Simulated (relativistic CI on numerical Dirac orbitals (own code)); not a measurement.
# Ce³⁺: relativistic CI calculation

- system: Ce³⁺.
- method: Dirac-Coulomb-Breit CI, KLI orbitals optimised for each configuration, model QED (radiative potential, 1s self-energy scaled to tabulated hydrogen-like ionisation energies), valence Slater integrals scaled by 0.8, multiplet model of photoemission in the sudden approximation in a parametric crystal field (relativistic CI on numerical Dirac orbitals, in-house)

## Input
```
atom Ce  Z=58  charge=3  electrons=55
nucleus A=140  rms_radius_fm=4.8771
hamiltonian dirac-coulomb  breit=on  qed=on  c_scale=1
orbitals kli  potential=per-configuration
slater_scale 0.8
correlation none
mixing on
configurations
  [Xe] 4f
  [Kr] 4d9 4f 5s2 5p6
end
photoemission 4d T=300 lorentz=1 gauss=0.6
crystal_field D4h B20=2330 B40=-1420 B44=-360 B60=-290 B64=730
```

Hardware: 1 CPU thread, shared host.

The program writes its results to a structured record and prints no log; tables and figures of this report are taken from that record.

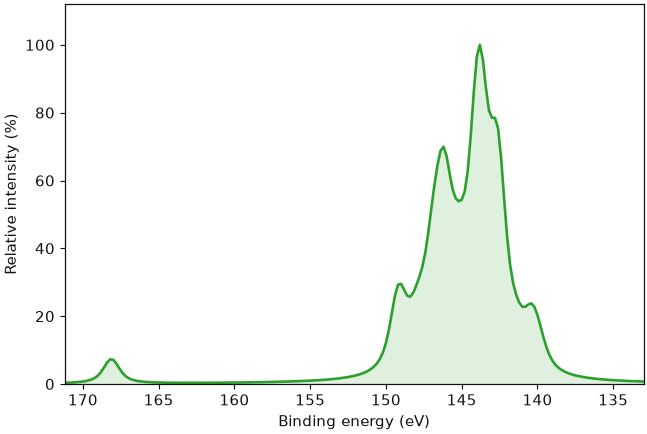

**Figure 1.** 4d photoemission of Ce IV (Ce³⁺), [Xe] 4f, in a field of D4h symmetry with B20 = 2,330, B40 = −1,420, B44 = −360, B60 = −290, B64 = 730 cm⁻¹ (Wybourne parameters). Multiplet model: relativistic Dirac–Coulomb–Breit theory, one configuration a step, Slater integrals scaled by 0.8, 300 K, Voigt broadening (Lorentzian 1 eV, Gaussian 0.6 eV full widths), computed with a radial Dirac CI code. The main maxima lie at 140.5 eV (24), 143.8 eV (100), 146.2 eV (70), 149.1 eV (30) and 168.1 eV (7), heights in % of the largest; the centroid is at 145.2 eV. The ground state has S = 0.50.

## Results in brief

| quantity | value |
| --- | --- |
| outcome | converged |

## Remarks

Caveats: free-ion energies without screening by ligands, so binding energies differ from solids by tens of eV.
